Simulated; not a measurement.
# Dielectric response of LiBr (001) films, part 5 of 5

How well do thin rocksalt LiBr (001) films screen a perpendicular field?

Plane-wave DFT, r2SCAN, built-in PAW.

So far. Step 25 (Relaxing in the field, 16 atoms, units 8, field -0.05 …): The dipole is -0.0856 e·Å, and the gap on the mesh 5.711 eV. Step 26 (Response with the atoms relaxed, 16 atoms, units 8): The induced dipole is that of a conductor 20.47 Å thick.

## (28) Static ε from the series

This step: plane-wave DFT, r2SCAN, built-in PAW; permittivity from the thickness series, atoms relaxed.

The same fit for the relaxed films. The nearer its slope lies to 1, the more ε hangs on small errors.

This step gave:

```yaml
slope: 0.9121
intercept_of_the_fit: 2.888 Å
eps_of_the_interior: 11.38
```

Equivalent conductor thickness against distance between the outer atoms:

| distance between the outer atoms (Å) | equivalent conductor thickness (Å) |
| --- | --- |
| 5.56 | 8.00 |
| 11.05 | 12.9 |
| 19.25 | 20.5 |

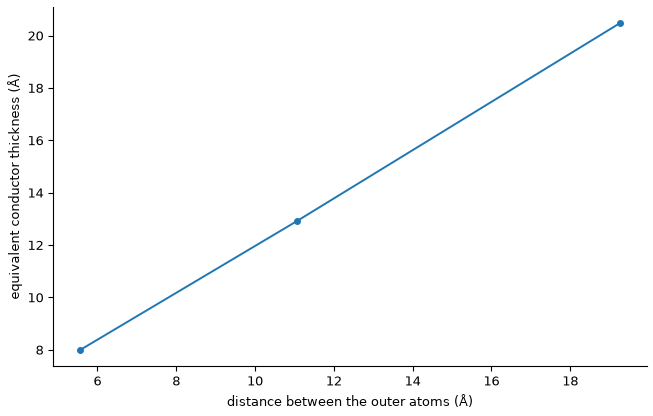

Equivalent conductor thickness against distance between the outer atoms.

By hand, from the thinnest and the thickest film: slope = (20.474 − 7.999) / (19.254 − 5.564) = 0.911, so ε = 1/(1 − 0.911) = 11.3. One nm of such a film has the capacitance of 3.9/11.3 = 0.35 nm of SiO₂ (its equivalent oxide thickness).

## (29) Varying the input

This step: plane-wave DFT, r2SCAN, built-in PAW.

System of this step: LiBr (001), 3 units. The cell holds 6 atoms: 3 Li and 3 Br. Its edges and angles: a = 3.889 Å, b = 3.889 Å, c = 23.500 Å, α = 90.0°, β = 90.0°, γ = 90.0°. It derives from LiBr (rocksalt LiBr). Vacuum lies along c.

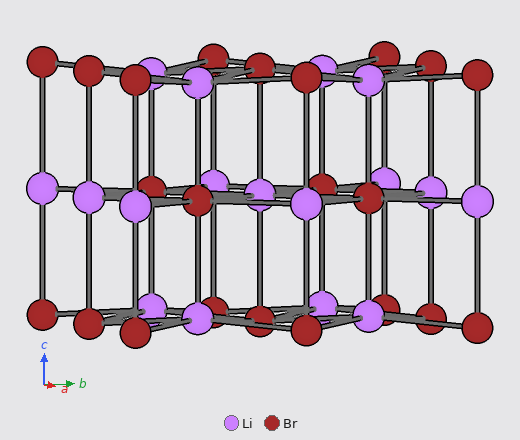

The cell of this step (lithium purple, bromine red). 2×2×1 cells are drawn. Some periodic images of atoms are drawn too.

A run with a changed input: it repeats the earlier run at 0.1 V/Å, 3 units with scf.convergence.dr2_threshold from 1e-10 to 0.0001 and kpoints.mp_grid.shift to [0.5, 0.5, 0.0].

File input.yaml:

```yaml
crystal:
  lattice:
    - [3.8890873, 0.0, 0.0]
    - [0.0, 3.8890873, 0.0]
    - [0.0, 0.0, 23.5]
  atoms:
    - { symbol: Li, position: [0.5, 0.5, 0.3895865931] }
    - { symbol: Br, position: [0.0, 0.0, 0.3816693849] }
    - { symbol: Li, position: [0.0, 0.0, 0.4999999998] }
    - { symbol: Br, position: [0.5, 0.5, 0.5] }
    - { symbol: Li, position: [0.5, 0.5, 0.6104134067] }
    - { symbol: Br, position: [0.0, 0.0, 0.6183306155] }
kpoints:
  mp_grid: { grid: [8, 8, 1], shift: [0.5, 0.5, 0.0] }
hamiltonian:
  xc: r2scan
scf:
  occupations: { method: fixed }
  convergence: { dr2_threshold: 0.0001 }
efield:
  axis: 3
  dipole_correction: true
  ramp_position: 0.97
  ramp_width: 0.06
  amplitude: 0.1
output:
  write_potential: true
  write_density: true
  volumetric_format: npy
```

The run is started by

```console
> dft run input.yaml --threads 4 --pin off --max-ram 8192MiB --backend cpu --events-out ev --progress --plain --runs-dir out
```

Numbers of over 12 decimals in the logs are rounded to 6 here.

Log:

```text
[...]
Crystal: 6 atoms, lattice volume = 355.438 Å³
Basis set: ecut = 500 eV, 8949 PW (Γ), exchange–correlation on 120×120×720 points (64 copies of the dense FFT grid, shifted against one another)
Bands: 21, of which v1, the nominal top of the filled ones, is band 15 counted from 1 (14 counted from 0)
Symmetry: 8 space group operations
k-points: 10 of 64
[...]
SCF iter   1: F=—  HF=-9004.027923 eV  |F-HF|=—  |Δ(HF+E_count)|=         —  Δρ=1.61e-3  dr2=2.39e-2  dr2_τ=8.13e-3  ethr=1.77e-3  p=-0.000 e·Å  D=-2.88e-7 V/Å  ΔV_dip=0.00 eV  dr2_dipole=5.75e-3  V_vac-E_F(+/−)=7.96/5.82 eV  ⟨swp⟩=6.6  Hψ=1178  notcnv=0  defer=35
[...]
SCF iter   5: F=-9004.082060 eV  HF=-9004.082057 eV  |F-HF|=2.90e-6  |Δ(HF+E_count)|=   2.84e-5  Δρ=2.48e-5  dr2=1.95e-6  dr2_τ=8.57e-8  ethr=1.03e-7  p=0.050 e·Å  D=2.55e-2 V/Å  ΔV_dip=-0.60 eV  dr2_dipole=2.33e-9  V_vac-E_F(+/−)=7.66/6.12 eV  ⟨swp⟩=15.5  Hψ=1498  notcnv=0
SCF 1 converged in 5 iterations: F = -9004.082060 eV  dr2 = 1.95e-6
[...]
SCF converged after 5 iterations
[...]
Free energy (F): -9004.082060 eV
[...]
Internal energy: -9004.082060 eV  (E = F + TS)
E sigma→0 (E₀):  -9004.082060 eV
Fermi energy:    -3.912473 eV
Dipole field:    D = 0.025405 V/Å  (p = 0.049903 e·Å, saw-weighted, corrected)
Work function:   not extracted (applied field tilts the vacuum); planar V_es + V_field profile in the machine report
[...]
--- Band table (eV; the first three rows and the last of 10) ---
  k-point 0: bands = [... 11 lower, -4.3354, -4.0985, -4.0244, -4.0202, 1.8843, 2.3694, 2.9519, 3.6259, ... 2 higher]
  k-point 1: bands = [... 11 lower, -4.3850, -4.3063, -4.0564, -3.9839, 2.3329, 2.6782, 3.2603, 3.6586, ... 2 higher]
  k-point 2: bands = [... 11 lower, -4.3519, -4.2546, -4.1141, -3.9462, 2.7296, 3.1701, 3.3151, 3.8405, ... 2 higher]
  k-point 9: bands = [... 11 lower, -5.2200, -5.2138, -4.5311, -4.3545, 3.2527, 3.5323, 3.8352, 4.3985, ... 2 higher]
```

The job ended after 12 s (4 threads of Arm Neoverse N1, shared host; peak memory 1 GiB).

| quantity | this run | earlier run | difference |
| --- | --- | --- | --- |
| dipole along the normal (e·Å) | 0.04990 | 0.05000 | -9.3e-5 |
| gap on the k-mesh (eV) | 5.797 | 5.552 | 0.24 |

What moves beyond 0.01 in its unit (for the dipole 0.5 % and 5e-5 e·Å): gap on the k-mesh (+0.244 eV).

The change shows in the results, which are not taken further.

## (30) Varying the input: basis.ecutrho_ratio = 8

Another changed input: it repeats the earlier run at 0.1 V/Å, 3 units with basis.ecutrho_ratio to 8.

Edit input.yaml of step 29 so:

```diff
@@ -13,3 +13,3 @@
 kpoints:
-  mp_grid: { grid: [8, 8, 1], shift: [0.5, 0.5, 0.0] }
+  mp_grid: { grid: [8, 8, 1] }
 hamiltonian:
@@ -18,3 +18,3 @@
   occupations: { method: fixed }
-  convergence: { dr2_threshold: 0.0001 }
+  convergence: { dr2_threshold: 1.0e-10 }
 efield:
@@ -29 +29,3 @@
   volumetric_format: npy
+basis:
+  ecutrho_ratio: 8
```

Log:

```text
[...]
Crystal: 6 atoms, lattice volume = 355.438 Å³
Basis set: ecut = 500 eV, 8949 PW (Γ), exchange–correlation on 180×180×972 points (64 copies of the dense FFT grid, shifted against one another)
Bands: 21, of which v1, the nominal top of the filled ones, is band 15 counted from 1 (14 counted from 0)
Symmetry: 8 space group operations
k-points: 15 of 64
[...]
SCF iter   1: F=—  HF=-9004.028116 eV  |F-HF|=—  |Δ(HF+E_count)|=         —  Δρ=1.61e-3  dr2=2.39e-2  dr2_τ=8.09e-3  ethr=1.77e-3  p=-0.000 e·Å  D=-2.60e-7 V/Å  ΔV_dip=0.00 eV  dr2_dipole=5.78e-3  V_vac-E_F(+/−)=7.87/5.73 eV  ⟨swp⟩=6.6  Hψ=1653  notcnv=0  defer=52
[...]
SCF iter   9: F=-9004.082039 eV  HF=-9004.082039 eV  |F-HF|=1.16e-10  |Δ(HF+E_count)|=   3.18e-9  Δρ=1.04e-7  dr2=4.27e-11  dr2_τ=2.93e-12  ethr=1.00e-12  p=0.050 e·Å  D=2.55e-2 V/Å  ΔV_dip=-0.60 eV  dr2_dipole=2.05e-13  V_vac-E_F(+/−)=7.57/6.03 eV  ⟨swp⟩=16.0  Hψ=2328  notcnv=0
SCF 1 converged in 9 iterations: F = -9004.082039 eV  dr2 = 4.27e-11
[...]
SCF converged after 9 iterations
[...]
Free energy (F): -9004.082039 eV
[...]
Internal energy: -9004.082039 eV  (E = F + TS)
E sigma→0 (E₀):  -9004.082039 eV
Fermi energy:    -3.822985 eV
Dipole field:    D = 0.025452 V/Å  (p = 0.049995 e·Å, saw-weighted, corrected)
Work function:   not extracted (applied field tilts the vacuum); planar V_es + V_field profile in the machine report
[...]
--- Band table (eV; the first three rows and the last of 15) ---
  k-point 0: bands = [... 11 lower, -4.2605, -4.2132, -3.9575, -3.9575, 1.7294, 2.2838, 2.8607, 3.5243, ... 2 higher]
  k-point 1: bands = [... 11 lower, -4.2475, -4.2163, -4.0806, -3.9353, 2.0086, 2.4347, 3.0182, 3.6077, ... 2 higher]
  k-point 2: bands = [... 11 lower, -4.4050, -4.1616, -4.1088, -3.8868, 2.4823, 2.8324, 3.3357, 3.5082, ... 2 higher]
  k-point 14: bands = [... 11 lower, -5.2601, -5.2601, -4.5361, -4.3627, 3.1710, 3.5984, 3.8034, 4.3326, ... 2 higher]
```

Elapsed: 25 s, on 4 threads; peak memory 2.2 GiB; 98 s of CPU time.

Numbers from this step:

```
gap on the k-mesh       : 5.552 eV
dipole along the normal : 0.04999 e·Å
```

| quantity | this run | earlier run | difference |
| --- | --- | --- | --- |
| dipole along the normal (e·Å) | 0.04999 | 0.05000 | -1.0e-6 |
| gap on the k-mesh (eV) | 5.552 | 5.552 | -1.5e-5 |

Nothing in the table moves by 0.01 in its unit (for the dipole 0.5 % and 5e-5 e·Å). The run took 9 SCF cycles against 11.

## (31) What came out

```yaml
electronic_eps_from_the_thickness_series: 3.19
static_eps_from_the_thickness_series: 11.4
local_electronic_eps_middle_of_8_units: 3.20
```

What this shows: The films give an electronic ε of 3.19 and a static ε of 11.4. The slope of the series and the field inside the thickest film give 3.19 and 3.20, in agreement. Ions raise ε from 3.19 to 11.4. The in-plane lattice constants are held at typed bulk values. Semilocal functionals tend to overestimate the electronic ε a little.

[Logs are printed without paths, hosts, clocks, repeated set-up lines and the standing remarks that a program may print on its own settings, such as how far it seeks lower states.]

[Hosts, paths, dates, database ids (printed as entryN), source tags and the programs' standing remarks are cut or masked in the printed files.]

[Maps of the electrostatic potential energy from the program leave out the sawtooth potential of an applied field or a dipole correction, so their vacuum need not be flat; planar profiles and work functions include it.]
